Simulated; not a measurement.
Geometry relaxation of K

K (1 atom in the cell), computed with DFT, LDA, PAW with the program's default frozen-core files, scalar-relativistic, no spin polarisation.

The structure was built on a prototype by a generator; it need not be a known phase. It belongs to a series of runs on one base structure; here: cell relaxed at zero pressure.

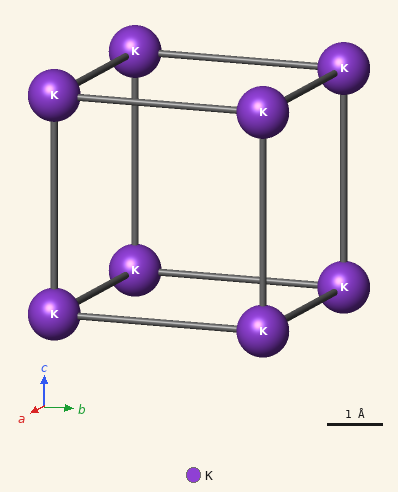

**Figure 1.** The input geometry (ball-and-stick view of the cell of the calculation, seen slightly off an axis). An atom can appear more than once, as a periodic image. Near neighbours in the periodic cell (some may lie outside the picture): K has 6 K at 4.11 Å.

Input file:
```yaml
crystal:
  lattice:
    - [4.1110264366, 0.0, 0.0]
    - [0.0, 4.1110264366, 0.0]
    - [0.0, 0.0, 4.1110264366]
  atoms:
    - { symbol: K, position: [0.0, 0.0, 0.0] }
kpoints:
  mp_grid: { grid: [9, 9, 9] }
scf:
  occupations: { method: fermi_dirac, width: 0.05 }
hamiltonian:
  xc: lda
  pseudopotentials: { kind: paw }
output:
  forces: true
  stress: true
  write_density: true
  write_potential: true
  elf: true
  volumetric_format: npy
relax:
  f_tol: 0.005
  max_steps: 40
  cell: {}
```

Machine: 1 thread of Arm Neoverse V1, 112 GiB of memory available, shared host.

Run as:
```bash
dft run input.yaml --threads 1 --pin off --max-ram 2048MiB --backend cpu --events-out ev --progress --plain --runs-dir out
```

The program's output:
```
Engine: dft, aarch64-unknown-linux-gnu
Pseudopotentials: kind: paw
Pseudopotential: K, paw, valence charge 9, recommended cutoff 420 eV (normal), K.paw
Functional definition: SPW92
  exchange = slater_x
  correlation = pw_c
Crystal: 1 atoms, lattice volume = 69.479 Å³
Basis set: ecut = 420 eV, 1357 PW (Γ)
Bands: 9, of which v1, the nominal top of the filled ones, is band 5 counted from 1 (4 counted from 0)
Symmetry: 48 space group operations
Space group: Pm-3m (ITA 221), of the structure as read, at distance tolerance 4.1e-5 Å
k-points: 35 of 729
Non-local potential: K, projectors of the file, l = 0: 3, l = 1: 2, l = 2: 2
PAW form: soft (Blöchl's): semilocal exchange-correlation on the pseudo side does not see the compensation charge
PAW frozen core: K, regenerated for the run's functional, and the local potential with it (the file was generated under x = pbe(κ = 0.804, μ = 0.2195149727645171), c = pbe(β = 0.06672455060314922))
PAW one-centre angular grid: K, 110 points (default); XC on 64 Gauss nodes
Initial density: superposition of atomic densities (neutral atoms: chi_scale 0, normalization atom), corrected by the library's trained network
Initial wavefunctions: pseudopotential atomic-orbital guess
Functional: x = slater, c = lda
SCF iter   1: F=—  HF=-1496.144376 eV  |F-HF|=—  |Δ(HF+E_count)|=         —  Δρ=3.32e-3  dr2=2.79e-3  ethr=1.77e-3  ⟨swp⟩=5.3  Hψ=2302  notcnv=0
preconditioner: auto → none  [metal: Δε(μ)=0.106 eV  Ē_g=3.946 eV  σ=0.050 eV  W_gap=0.48  n_scr=6 (ndim 8)  ℏωp=4.5 eV  f_vac=0.000  D(μ)=0.71/eV (n_scr^D=0)  sad-step TF]
SCF iter   2: F=—  HF=-1496.143711 eV  |F-HF|=—  |Δ(HF+E_count)|=   6.65e-4  Δρ=1.83e-3  dr2=9.79e-4  ethr=3.09e-5  ⟨swp⟩=1.1  Hψ=603  notcnv=0
SCF iter   3: F=—  HF=-1496.143737 eV  |F-HF|=—  |Δ(HF+E_count)|=   2.60e-5  Δρ=3.30e-4  dr2=7.62e-5  ethr=1.09e-5  ⟨swp⟩=1.0  Hψ=313  notcnv=0
SCF iter   4: F=—  HF=-1496.143720 eV  |F-HF|=—  |Δ(HF+E_count)|=   1.73e-5  Δρ=8.73e-5  dr2=4.05e-6  ethr=8.46e-7  ⟨swp⟩=2.0  Hψ=460  notcnv=0
SCF iter   5: F=—  HF=-1496.143722 eV  |F-HF|=—  |Δ(HF+E_count)|=   2.60e-6  Δρ=3.10e-5  dr2=5.33e-7  ethr=4.50e-8  ⟨swp⟩=2.6  Hψ=478  notcnv=0
SCF iter   6: F=-1496.143722 eV  HF=-1496.143722 eV  |F-HF|=7.40e-9  |Δ(HF+E_count)|=   2.60e-7  Δρ=3.79e-6  dr2=8.25e-9  ethr=1.11e-9  ⟨swp⟩=7.0  Hψ=1437  notcnv=0
SCF 1 converged in 6 iterations: F = -1496.143722 eV  dr2 = 8.25e-9
  greatest PAW one-centre occupation: 0.986 electrons in one spin orbital (limit 2), on the K atom at site 0 (counted from 0), in its partial waves of l = 0
relax step   1: F+E_penalty+E_count = -1496.14372189 eV  Δ(F+E_penalty+E_count) = +0.000e0 eV  max|allowed force component| = 0.000e0 eV/Å  Δτ_max = 0.0000 Å  P = -0.028 GPa  Ω = 69.479 Å³  (6 SCF iters, dr2 threshold 1.00e-7 eV, accepted)
Initial density: handed on by an earlier stage of this run
Initial wavefunctions: pseudopotential atomic-orbital guess (no wavefunctions were taken with the density)
iter 1 solved again at ethr=1.23e-7 eV; its pass at ethr=3.10e-3 eV (dr2=1.10e-5 eV) is discarded
SCF iter   1: F=—  HF=-1496.143721 eV  |F-HF|=—  |Δ(HF+E_count)|=         —  Δρ=3.66e-6  dr2=7.57e-9  ethr=1.23e-7  ⟨swp⟩=3.4  Hψ=3315  notcnv=0
preconditioner: auto → none  [metal: Δε(μ)=0.105 eV  Ē_g=3.937 eV  σ=0.050 eV  W_gap=0.48  n_scr=6 (ndim 8)  ℏωp=4.5 eV  f_vac=0.000  D(μ)=0.71/eV (n_scr^D=0)]
SCF iter   2: F=—  HF=-1496.143722 eV  |F-HF|=—  |Δ(HF+E_count)|=   4.47e-7  Δρ=5.38e-7  dr2=1.79e-10  ethr=8.41e-11  ⟨swp⟩=2.0  Hψ=473  notcnv=0
SCF iter   3: F=-1496.143722 eV  HF=-1496.143722 eV  |F-HF|=3.18e-12  |Δ(HF+E_count)|=  7.00e-11  Δρ=7.40e-8  dr2=7.28e-12  ethr=1.00e-12  ⟨swp⟩=6.3  Hψ=1622  notcnv=0
SCF 2 converged in 3 iterations: F = -1496.143722 eV  dr2 = 7.28e-12
relax step   2: F+E_penalty+E_count = -1496.14372189 eV  Δ(F+E_penalty+E_count) = -3.286e-9 eV  max|allowed force component| = 0.000e0 eV/Å  Δτ_max = 0.0000 Å  P = -0.028 GPa  Ω = 69.479 Å³  stress off target by 2.80e-2 GPa  SCF on the basis re-selected at this cell (its energy is not comparable with the rows above)  (3 SCF iters)
```

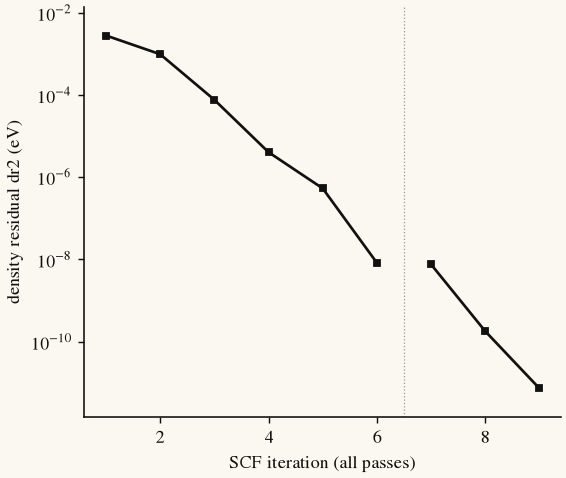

**Figure 2.** Convergence of the self-consistent field: density residual dr2 against the SCF iteration. The dotted lines part the SCF passes of the relaxation: geometry steps, rejected trials and re-solves on a re-selected basis. The passes take 6 and 3 iterations.

```
basis re-selected at this cell: Δ(F+E_penalty+E_count) = -3.286e-9 eV, ΔP = -0.000 GPa vs the last step (what re-selecting the basis moved, of the pressure what is left beyond the Pulay correction that the steps carried, after the strain that the cell walked since its last selection, with what the two solves' SCF thresholds leave and, on support functions, any second-order correction that the steps lacked; it is no measure of the basis error at this ecutwfc). This SCF's stress stands 2.80e-2 GPa from its target on what of the cell is left free (relax.cell.stress_tol is 5.00e-2 GPa) and its largest allowed force component is 0.00e0 eV/Å (relax.f_tol is 5.00e-3 eV/Å): within both
SCF converged after 3 iterations
Free energy (F): -1496.143722 eV
Harris-Foulkes:  -1496.143722 eV  (|F-HF|=3.18e-12)
Internal energy: -1496.137642 eV  (E = F + TS)
E sigma→0 (E₀):  -1496.140682 eV
Entropy (-TS):   -0.006080 eV (-6.080 meV/atom)
Fermi energy:    1.818610 eV
--- Per-component energies (eV) ---
  E_band       = -142.443263
  E_kinetic    = 251.753141
  E_local      = -756.763830  (includes V_loc(G=0)·N_el)
  E_nonlocal   = 15.830641
  E_hartree    = 269.366479
  E_xc         = -131.339092
  E_vxc        = -161.390367  (∫ρ·V_xc dr)
  E_paw        = -742.746613  (= ΣΔE_a)
  E_vpaw       = -30.605850  (= ΣTr[D̂ρ^β])
  E_aug_tail   = -0.000003  (compensation charges beyond the density's cutoff)
  E_ewald      = -402.495867
  E_core_change = 0.257500  (= ΣΔE_core)
  E_smearing   = -0.006080  (= −TS)
  E_closure    = 0.000000  (closes the sum)
  Σ components = -1496.143722   (vs F -1496.143722, Δ=0.00e0)
--- Forces (eV/Å), atoms counted from 1 ---
  atom   1  K      0.00000000     0.00000000     0.00000000
  max |Σ_I F_I| component: 4.11e-33 eV/Å
--- Stress (GPa, compression-positive) ---
       -0.028026      -0.000000       0.000000
       -0.000000      -0.028026       0.000000
        0.000000       0.000000      -0.028026
  P = ⅓ Tr σ = -0.0280 GPa (-0.280 kbar)
--- Band table (eV; the first three rows and the last of 35) ---
  k-point 0: bands = ["-30.1788", "-13.7938", "-13.7938", "-13.7938", "-0.4285", "4.6186", "4.6186", "8.0843", "8.0843"]
  k-point 1: bands = ["-30.1779", "-13.8102", "-13.7924", "-13.7924", "-0.3000", "4.5363", "4.6777", "7.6680", "7.6680"]
  k-point 2: bands = ["-30.1755", "-13.8516", "-13.7888", "-13.7888", "0.0749", "4.1368", "4.8392", "7.1435", "7.1435"]
  k-point 34: bands = ["-30.1556", "-13.8944", "-13.8938", "-13.8938", "3.8224", "4.1212", "4.1212", "6.2528", "6.4794"]
--- Relaxed structure (1 steps of the walk, 1 accepted, 1 SCFs on fresh bases) ---
  F+E_penalty+E_count = -1496.14372189 eV   max|allowed force component| = 0.000e0 eV/Å   (the final SCF, on the basis selected at the relaxed cell)
  cell:  # Å, volume = 69.4786 Å³
    - [4.1110264366, 0.0, 0.0]
    - [0.0, 4.1110264366, 0.0]
    - [0.0, 0.0, 4.1110264366]
  atoms:
    - { symbol: K, position: [0.0, 0.0, 0.0] }
```

File rho_z.tsv:
```
# z_ang	rho[e/angstrom^3]
# format = dft-planar-average/11
# lattice	4.111026437	0.000000000	0.000000000
# lattice	0.000000000	4.111026437	0.000000000
# lattice	0.000000000	0.000000000	4.111026437
# sites	1
# site	19	0.000000000	0.000000000	0.000000000
0.000000	4.237114e-1
0.137034	4.089894e-1
0.274068	3.644989e-1
0.411103	2.947224e-1
0.548137	2.144526e-1
0.685171	1.421792e-1
0.822205	8.900901e-2
0.959240	5.562199e-2
1.096274	3.681985e-2
1.233308	2.677477e-2
1.370342	2.148684e-2
1.507376	1.871097e-2
1.644411	1.725490e-2
1.781445	1.650397e-2
1.918479	1.614503e-2
2.055513	1.603996e-2
2.192547	1.614503e-2
2.329582	1.650397e-2
2.466616	1.725490e-2
2.603650	1.871097e-2
2.740684	2.148684e-2
2.877719	2.677477e-2
3.014753	3.681985e-2
3.151787	5.562199e-2
3.288821	8.900901e-2
3.425855	1.421792e-1
3.562890	2.144526e-1
3.699924	2.947224e-1
3.836958	3.644989e-1
3.973992	4.089894e-1
```

File v_z.tsv:
```
# z_ang	v_es[eV]	v_tot[eV]
# format = dft-planar-average/11
# xc	lda
# density_cutoff_ev	1680
# datasets	K=:simpson_from_first_knot:soft:shift=-888019
# lattice	4.111026437	0.000000000	0.000000000
# lattice	0.000000000	4.111026437	0.000000000
# lattice	0.000000000	0.000000000	4.111026437
# sites	1
# site	19	0.000000000	0.000000000	0.000000000
0.000000	-4.024995e0	-1.248598e1
0.137034	-3.818854e0	-1.219155e1
0.274068	-3.214914e0	-1.133382e1
0.411103	-2.264338e0	-9.994212e0
0.548137	-1.073990e0	-8.322246e0
0.685171	1.774005e-1	-6.546174e0
0.822205	1.281107e0	-4.926526e0
0.959240	2.104311e0	-3.640181e0
1.096274	2.675623e0	-2.684324e0
1.233308	3.101864e0	-1.959589e0
1.370342	3.436454e0	-1.407879e0
1.507376	3.697663e0	-9.994177e-1
1.644411	3.894861e0	-7.096668e-1
1.781445	4.033291e0	-5.176732e-1
1.918479	4.115473e0	-4.083447e-1
2.055513	4.142784e0	-3.727903e-1
2.192547	4.115473e0	-4.083447e-1
2.329582	4.033291e0	-5.176732e-1
2.466616	3.894861e0	-7.096668e-1
2.603650	3.697663e0	-9.994177e-1
2.740684	3.436454e0	-1.407879e0
2.877719	3.101864e0	-1.959589e0
3.014753	2.675623e0	-2.684324e0
3.151787	2.104311e0	-3.640181e0
3.288821	1.281107e0	-4.926526e0
3.425855	1.774005e-1	-6.546174e0
3.562890	-1.073990e0	-8.322246e0
3.699924	-2.264338e0	-9.994212e0
3.836958	-3.214914e0	-1.133382e1
3.973992	-3.818854e0	-1.219155e1
```

Trajectory as extended XYZ (Å, eV, eV/Å), 2 frames, from step=1 to step=2:
```
1
Lattice="4.1110 0.0000 0.0000 0.0000 4.1110 0.0000 0.0000 0.0000 4.1110" Properties=species:S:1:pos:R:3:forces:R:3 step=1 energy=-1496.14372 pressure_GPa=-0.03
K     0.0000    0.0000    0.0000    0.0000   0.0000   0.0000
1
Lattice="4.1110 0.0000 0.0000 0.0000 4.1110 0.0000 0.0000 0.0000 4.1110" Properties=species:S:1:pos:R:3:forces:R:3 step=2 energy=-1496.14372 pressure_GPa=-0.03
K     0.0000    0.0000    0.0000    0.0000   0.0000   0.0000
```

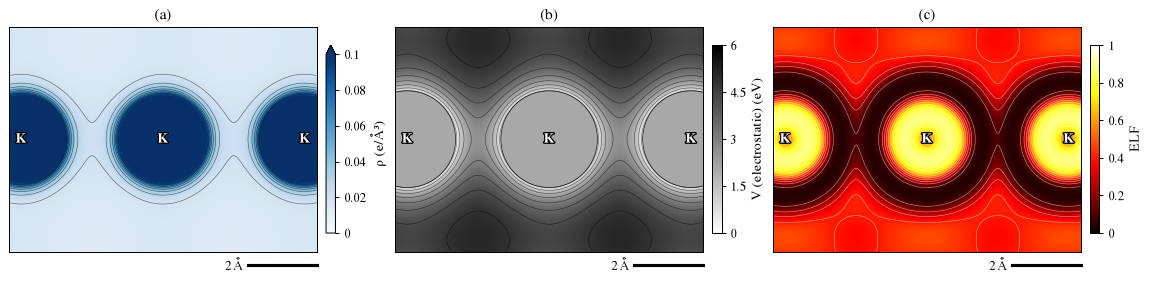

**Figure 3.** (a) valence electron density; (b) electrostatic potential (local pseudopotential plus Hartree) felt by an electron; (c) ELF on the (110) plane of the conventional cell. Grey discs, where drawn, cover atomic cores. The section cuts through K sites. K–K (4.11 Å): the density is about 0.02 e/Å³ at the midpoint; the ELF is about 0.10 at the midpoint; no shared electron pair. Away from the nuclei the density in this plane falls to 0.01 e/Å³ at its lowest. The strong features right at K lie inside the PAW spheres (semicore, d or f shells) and say nothing about bonding. Outside the cores the potential energy rises away from the atoms and is highest about 3.5 Å from the nearest atoms; outside the discs it spans about 5 eV, and its zero is arbitrary. Core electrons are frozen (PAW), so the fields are smoothed inside the atomic spheres.

Results in brief:

- outcome: converged
- space group (tolerance 0.01 Å): Pm-3m (221)
- electrons treated: 9
- free energy: −1496.1437 eV
- Fermi energy: 1.819 eV
- pressure: −0.03 GPa
- final volume: 69.48 Å³
- largest force (length of the vector) at the end: under 0.001 eV/Å
- final cell: a = 4.111 Å, b = 4.111 Å, c = 4.111 Å, α = 90.00°, β = 90.00°, γ = 90.00°
- wall time: 2.8 s
- peak memory: 0.28 GiB
